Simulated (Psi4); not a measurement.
**Single-point calculation, with input and output: SiH3Cl**

SiH3Cl, SMILES [SiH3]Cl, computed with PBE0/cc-pVTZ, RKS (Psi4 1.11).

The geometry comes from this level: PBE0-D4/def2-TZVP.

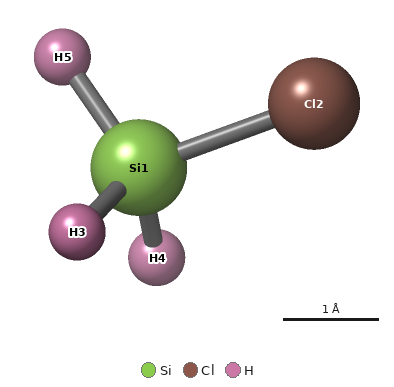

*The structure (ball-and-stick view, seen at a tilt; atoms are numbered from 1 in the order of the input).*

Bond lengths as drawn: Cl–Si 2.05 Å and H–Si 1.48 Å.

### Input (job.py)
```python
import psi4

psi4.set_memory('1600 MB')
psi4.set_num_threads(1)
psi4.set_output_file('run.log', False)

m = psi4.geometry("""
Si    -0.112000     0.018600    -0.030900
Cl     1.838300    -0.513500     0.329900
H     -0.950900    -0.488300     1.079100
H     -0.534700    -0.585700    -1.314900
H     -0.190800     1.495400    -0.104700
units angstrom
symmetry c1
""")

psi4.set_options({
    'basis': 'cc-pVTZ',
    'reference': 'rks',
    'scf_type': 'df',
    'damping_percentage': 30,
})

E = psi4.energy('pbe0')
print('E =', round(E, 9))
for k, v in sorted(psi4.core.scalar_variables().items()):
    print(f'{k:45s} {v:18.10f}')
```

Hardware: 1 thread of Intel Xeon (Sapphire Rapids), 16 GiB of memory available, shared host.

Launch command:
```bash
python job.py
```

### What the program printed
```
h
    h
    h

    -----------------------------------------------------------------------

    Memory:     1.5 GiB
    Threads:    1
                ecpint, einsums, f̶o̶r̶t̶e̶, gauxc, gcp, g̶d̶m̶a̶, geometric, g̶p̶u̶_̶d̶f̶c̶c̶,
                i̶n̶t̶e̶g̶r̶a̶t̶o̶r̶x̶x̶, i̶p̶i̶, libefp, m̶d̶i̶, m̶p̶2̶d̶, m̶r̶c̶c̶, ooo,
                o̶p̶e̶n̶f̶e̶r̶m̶i̶o̶n̶p̶s̶i̶4̶, pcmsolver, p̶s̶i̶4̶f̶o̶c̶k̶c̶i̶, p̶s̶i̶x̶a̶s̶,
                p̶y̶e̶i̶n̶s̶u̶m̶s̶, r̶e̶s̶p̶, s̶i̶m̶i̶n̶t̶, s̶n̶s̶m̶p̶2̶,
                v̶2̶r̶d̶m̶_̶c̶a̶s̶s̶c̶f̶

   => Loading Basis Set <=

    Name: CC-PVTZ
    Role: ORBITAL
    Keyword: BASIS

         ---------------------------------------------------------
                                   SCF
                              RKS Reference
                        1 Threads,   1525 MiB Core
         ---------------------------------------------------------

  ==> Geometry <==

    Molecular point group: c1
    Full point group: C1

    Geometry (in Angstrom), charge = 0, multiplicity = 1:

       Center              X                  Y                   Z               Mass
    ------------   -----------------  -----------------  -----------------  -----------------
         SI          -1.013333641684     0.276469180532    -0.187466466514    27.976926534650
         CL           0.936966358316    -0.255630819468     0.173333533486    34.968852682000
         H           -1.852233641684    -0.230430819468     0.922533533486     1.007825032230
         H           -1.436033641684    -0.327830819468    -1.471466466514     1.007825032230
         H           -1.092133641684     1.753269180532    -0.261266466514     1.007825032230

  Running in c1 symmetry.

  Rotational constants: A =      2.82833  B =      0.22178  C =      0.22178 [cm^-1]
  Rotational constants: A =  84791.31665  B =   6648.76102  C =   6648.74167 [MHz]
  Nuclear repulsion =   86.337218216617615

  Charge       = 0
  Multiplicity = 1
  Electrons    = 34
  Nalpha       = 17
  Nbeta        = 17

  ==> Algorithm <==

  SCF Algorithm Type is DF.
  DIIS enabled.
  MOM disabled.
  Fractional occupation disabled.
  Guess Type is SAD.
  Energy threshold   = 1.00e-06
  Density threshold  = 1.00e-06
  Integral threshold = 1.00e-12

  ==> Primary Basis <==

  Basis Set: CC-PVTZ
    Blend: CC-PVTZ
    Number of shells: 42
    Number of basis functions: 110
    Number of Cartesian functions: 123
    Spherical Harmonics?: true
    Max angular momentum: 3

  ==> DFT Potential <==

   => LibXC <=

    Version 7.1.2

   => Composite Functional: PBE0 <=

    PBE0 Hyb-GGA Exchange-Correlation Functional

    Deriv               =              1
    GGA                 =           TRUE
    Meta                =          FALSE

    Exchange Hybrid     =           TRUE
    MP2 Hybrid          =          FALSE

   => Exchange Functionals <=

    0.7500   Perdew, Burke & Ernzerhof

   => Exact (HF) Exchange <=

    0.2500               HF

   => Correlation Functionals <=

    1.0000   Perdew, Burke & Ernzerhof

   => LibXC Density Thresholds  <==

    XC_HYB_GGA_XC_PBEH:  1.00E-15

   => Molecular Quadrature <=

    Radial Scheme          =       TREUTLER
    Pruning Scheme         =           NONE
    Nuclear Scheme         =       TREUTLER

    Blocking Scheme        =         OCTREE
    BS radius alpha        =              1
    Pruning alpha          =              1
    Radial Points          =             75
    Spherical Points       =            302
    Total Points           =         108223
    Total Blocks           =            880
    Max Points             =            256
    Max Functions          =            110
    Weights Tolerance      =       1.00E-15

   => Loading Basis Set <=

    Name: (CC-PVTZ AUX)
    Role: JKFIT
    Keyword: DF_BASIS_SCF

  ==> Integral Setup <==

  DFHelper Memory: AOs need 0.033 GiB; user supplied 0.804 GiB.
  SCF_SUBTYPE=INCORE selected. In-core MEM_DF algorithm will be used.
  Using in-core AOs.

  ==> MemDFJK: Density-Fitted J/K Matrices <==

    J tasked:                   Yes
    K tasked:                   Yes
    wK tasked:                   No
    Memory [MiB]:               823
    Algorithm:                 Core
    Schwarz Cutoff:           1E-12
    Mask sparsity (%):       0.0000
    Fitting Condition:        1E-10

   => Auxiliary Basis Set <=

  Basis Set: (CC-PVTZ AUX)
    Blend: CC-PVTZ-JKFIT
    Number of shells: 104
    Number of basis functions: 332
    Number of Cartesian functions: 395
    Spherical Harmonics?: true
    Max angular momentum: 4

  Cached 100.0% of DFT collocation blocks in 0.313 [GiB].

  Minimum eigenvalue in the overlap matrix is 2.4946319850E-03.
  Reciprocal condition number of the overlap matrix is 4.8651896466E-04.
    Using symmetric orthogonalization.

  ==> Pre-Iterations <==

  SCF Guess: Superposition of Atomic Densities via on-the-fly atomic UHF (no occupation information).

   -------------------------
    Irrep   Nso     Nmo
   -------------------------
     A        110     110
   -------------------------
    Total     110     110
   -------------------------

  ==> Iterations <==

                           Total Energy        Delta E     RMS |[F,P]|

   @DF-RKS iter SAD:  -751.02073552229081   -7.51021e+02   0.00000e+00
   @DF-RKS iter   1:  -751.25270370561645   -2.31968e-01   2.67275e-03 DIIS/ADIIS
   @DF-RKS iter   2:  -751.27181336508829   -1.91097e-02   1.72968e-03 DIIS/ADIIS/DAMP=30%
   @DF-RKS iter   3:  -750.87807697912876    3.93736e-01   2.46868e-04 DIIS/ADIIS/DAMP=30%
   @DF-RKS iter   4:  -751.23498153953028   -3.56905e-01   2.58170e-04 DIIS/ADIIS/DAMP=30%
   @DF-RKS iter   5:  -751.25093527219337   -1.59537e-02   1.29373e-04 DIIS/ADIIS/DAMP=30%
   @DF-RKS iter   6:  -751.26464299146960   -1.37077e-02   7.28263e-05 DIIS/DAMP=30%
   @DF-RKS iter   7:  -751.27214990668847   -7.50692e-03   3.14101e-05 DIIS/DAMP=30%
   @DF-RKS iter   8:  -751.28040598503844   -8.25608e-03   1.59216e-05 DIIS/DAMP=30%
   @DF-RKS iter   9:  -751.28365617381291   -3.25019e-03   7.63898e-06 DIIS/DAMP=30%
   @DF-RKS iter  10:  -751.28546927282548   -1.81310e-03   3.81834e-06 DIIS/DAMP=30%
   @DF-RKS iter  11:  -751.28604129006794   -5.72017e-04   9.90484e-07 DIIS/DAMP=30%
   @DF-RKS iter  12:  -751.28685592934391   -8.14639e-04   6.60127e-07 DIIS/DAMP=30%
   @DF-RKS iter  13:  -751.28694005257069   -8.41232e-05   2.01564e-07 DIIS/DAMP=30%
   @DF-RKS iter  14:  -751.28707101707596   -1.30965e-04   6.56825e-08 DIIS/DAMP=30%
   @DF-RKS iter  15:  -751.28712512658387   -5.41095e-05   3.00358e-08 DIIS/DAMP=30%
   @DF-RKS iter  16:  -751.28714613222826   -2.10056e-05   8.28730e-09 DIIS/DAMP=30%
   @DF-RKS iter  17:  -751.28714237662564    3.75560e-06   1.86228e-09 DIIS/DAMP=30%
   @DF-RKS iter  18:  -751.28714398319983   -1.60657e-06   5.54023e-09 DIIS/DAMP=30%
   @DF-RKS iter  19:  -751.28714238202735    1.60117e-06   2.15306e-09 DIIS/DAMP=30%
   @DF-RKS iter  20:  -751.28714253974783   -1.57720e-07   1.08264e-09 DIIS/DAMP=30%
  Energy and wave function converged.

  ==> Post-Iterations <==

   Electrons on quadrature grid:
      Ntotal   =   34.0000003324 ; deviation = 3.324e-07

    Orbital Energies [Eh]
    ---------------------

    Doubly Occupied:

       1A   -101.730842     2A    -66.303433     3A     -9.535382
       4A     -7.268252     5A     -7.263096     6A     -7.263096
       7A     -5.369019     8A     -3.704999     9A     -3.701764
      10A     -3.701764    11A     -0.852656    12A     -0.567331
      13A     -0.407731    14A     -0.398740    15A     -0.398733
      16A     -0.331592    17A     -0.331586

    Virtual:

      18A     -0.001609    19A      0.046421    20A      0.046434
      21A      0.053288    22A      0.178178    23A      0.178179
      24A      0.190218    25A      0.204159    26A      0.204163
      27A      0.207705    28A      0.290997    29A      0.291004
      30A      0.292820    31A      0.370670    32A      0.397081
      33A      0.397091    34A      0.423907    35A      0.423919
      36A      0.546522    37A      0.565307    38A      0.565309
      39A      0.608444    40A      0.625822    41A      0.625827
      42A      0.645577    43A      0.808363    44A      0.808392
      45A      0.827676    46A      0.931519    47A      0.931523
      48A      0.979540    49A      0.987643    50A      0.987652
      51A      1.103625    52A      1.111294    53A      1.111328
      54A      1.202354    55A      1.320770    56A      1.320774
      57A      1.338608    58A      1.338628    59A      1.357235
      60A      1.365381    61A      1.426373    62A      1.549557
      63A      1.549604    64A      1.947745    65A      1.947761
      66A      2.013092    67A      2.013096    68A      2.051786
      69A      2.092222    70A      2.096988    71A      2.169410
      72A      2.169420    73A      2.204945    74A      2.270635
      75A      2.270638    76A      2.322442    77A      2.322451
      78A      2.452203    79A      2.452212    80A      2.482849
      81A      2.527629    82A      2.854712    83A      2.854745
      84A      3.138654    85A      3.145079    86A      3.221457
      87A      3.221466    88A      3.369311    89A      3.369337
      90A      3.369819    91A      3.538514    92A      3.538543
      93A      3.565490    94A      3.658093    95A      3.658159
      96A      3.661243    97A      3.768146    98A      3.876994
      99A      3.877019   100A      3.947291   101A      3.973504
     102A      4.068856   103A      4.068858   104A      4.177022
     105A      4.177045   106A      4.187444   107A      4.642467
     108A      4.642550   109A      4.975762   110A      5.393459

    Final Occupation by Irrep:
              A
    DOCC [    17 ]
    NA   [    17 ]
    NB   [    17 ]

  @DF-RKS Final Energy:  -751.28714253974783

   => Energetics <=

    Nuclear Repulsion Energy =             86.3372182166176145
    One-Electron Energy =               -1210.2718598817345992
    Two-Electron Energy =                 410.4133728798419725
    DFT Exchange-Correlation Energy =     -37.7658737544729135
    Empirical Dispersion Energy =           0.0000000000000000
    VV10 Nonlocal Energy =                  0.0000000000000000
    Total Energy =                       -751.2871425397478333

Computation Completed

Properties will be evaluated at   0.000000,   0.000000,   0.000000 [a0]

Properties computed using the SCF density matrix

 Multipole Moments:

 ------------------------------------------------------------------------------------
     Multipole            Electronic (a.u.)      Nuclear  (a.u.)        Total (a.u.)
 ------------------------------------------------------------------------------------

 L = 1.  Multiply by 2.5417464519 to convert [e a0] to [Debye]
 Dipole X            :          4.4994919           -4.9863142           -0.4868223
 Dipole Y            :         -1.2274624            1.3603234            0.1328610
 Dipole Z            :          0.8321681           -0.9222995           -0.0901313
 Magnitude           :                                                    0.5126126

 ------------------------------------------------------------------------------------

	total time  =          8 seconds =       0.13 minutes
```

### Standard output
```
E = -751.28714254
CURRENT ENERGY                                   -751.2871425397
CURRENT REFERENCE ENERGY                         -751.2871425397
DD SOLVATION ENERGY                                 0.0000000000
DFT FUNCTIONAL TOTAL ENERGY                      -751.2871425397
DFT TOTAL ENERGY                                 -751.2871425397
DFT VV10 ENERGY                                     0.0000000000
DFT XC ENERGY                                     -37.7658737545
GRID ELECTRONS ALPHA                               17.0000001662
GRID ELECTRONS BETA                                17.0000001662
GRID ELECTRONS TOTAL                               34.0000003324
NUCLEAR REPULSION ENERGY                           86.3372182166
ONE-ELECTRON ENERGY                             -1210.2718598817
PCM POLARIZATION ENERGY                             0.0000000000
PE ENERGY                                           0.0000000000
SCF ITERATION ENERGY                             -751.2871425397
SCF ITERATIONS                                     20.0000000000
SCF TOTAL ENERGY                                 -751.2871425397
TWO-ELECTRON ENERGY                               410.4133728798
XC GRID RADIAL POINTS                              75.0000000000
XC GRID SPHERICAL POINTS                          302.0000000000
XC GRID TOTAL POINTS                           108223.0000000000
```

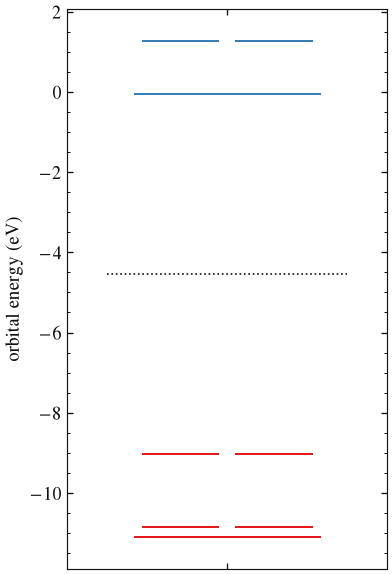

*Orbital energies near the frontier; the dotted line parts filled from empty levels, and levels within 0.02 eV of each other stand side by side.*

Highest filled −9.02 eV, lowest empty −0.04 eV, 8.98 eV apart.

### Key numbers

| quantity | value |
| --- | --- |
| outcome | converged |
| total energy | −751.287143 hartree |
| basis functions | 110 |
| HOMO | −9.02 eV |
| LUMO | −0.04 eV |
| dipole moment | 1.30 D |
| wall time | 9.3 s |
| peak memory | 0.65 GiB |
